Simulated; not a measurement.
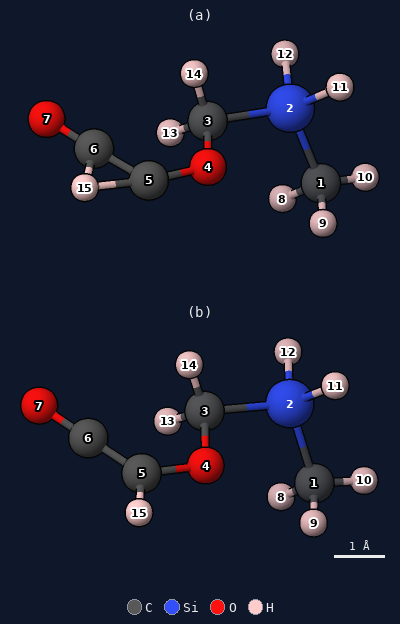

The structure of C4H8O2Si before (top) and after (bottom) a relaxation, at one scale.

Style: ball-and-stick. Shown at a tilt.

The run was meant to prepare an end point of a later path (hydrogen shift) calculation, from a guessed geometry; whether the relaxed structure still is that end point isn't judged here.

These are results of RKS B3LYP-D4/STO-3G, not measurements.

Input file:
```yaml
crystal:
  periodic: [false, false, false]
  atoms:
    - { symbol: C, position_ang: [0.2792, -2.1472, -1.3054] }
    - { symbol: Si, position_ang: [1.3008, -0.8839, -0.4308] }
    - { symbol: C, position_ang: [0.2716, 0.6087, 0.1436] }
    - { symbol: O, position_ang: [-0.7166, 0.3001, 1.0342] }
    - { symbol: C, position_ang: [-1.5379, 1.3353, 1.4874] }
    - { symbol: C, position_ang: [-1.3617, 2.5975, 1.1658] }
    - { symbol: O, position_ang: [-1.1643, 3.7038, 0.8567] }
    - { symbol: H, position_ang: [-0.207, -1.629, -2.197] }
    - { symbol: H, position_ang: [-0.5566, -2.4626, -0.6202] }
    - { symbol: H, position_ang: [0.8178, -2.9582, -1.6406] }
    - { symbol: H, position_ang: [1.9482, -1.5408, 0.7521] }
    - { symbol: H, position_ang: [2.4022, -0.4098, -1.3254] }
    - { symbol: H, position_ang: [-0.1364, 1.1373, -0.7503] }
    - { symbol: H, position_ang: [0.9704, 1.2958, 0.6907] }
    - { symbol: H, position_ang: [-2.26, 2.50094, 1.77558] }
basis:
  gaussian: { orbitals: STO-3G }
hamiltonian:
  xc: b3lyp
  dispersion: d4
relax:
  f_tol: 0.02
  max_steps: 50
```

Run as
```bash
dft run input.yaml --threads 1 --pin off --max-ram 2048MiB --backend cpu --events-out ev --progress --plain --runs-dir out
```

What changed between the two?

Answer. The atom that moves furthest after the best rigid fit is H15 (1.26 Å). Largest moves by element: H 1.26 Å, O 0.32 Å, C 0.26 Å, Si 0.06 Å. Some distances before and after: C6–H15 1.090 → 2.116 Å, C5–H15 1.401 → 1.098 Å, C3–O4 1.366 → 1.485 Å, C1–H10 1.030 → 1.097 Å. Bonds break: C6–H15 (1.09 → 2.12 Å). Bond angles that change, for instance: C6–C5–H15 47.2° → 120.4°, O4–C5–H15 170.5° → 113.6°, C3–O4–C5 118.0° → 109.9°. After 22 accepted moves (24 points after the start) the energy has fallen by 7.408 eV. The largest force component goes from 12 to 0.015 eV/Å. The line search rejected the trial steps at points 13, 15 of the run, counted from 0.

Limits of the set-up: STO-3G is a minimal basis, so the numbers are rough.

Time and hardware: the B3LYP-D4/STO-3G relaxation behind this (15 atoms in its input) took 57 s on one thread of Intel Xeon 6975P-C (Granite Rapids). The host was shared with other jobs. The program was a development build.
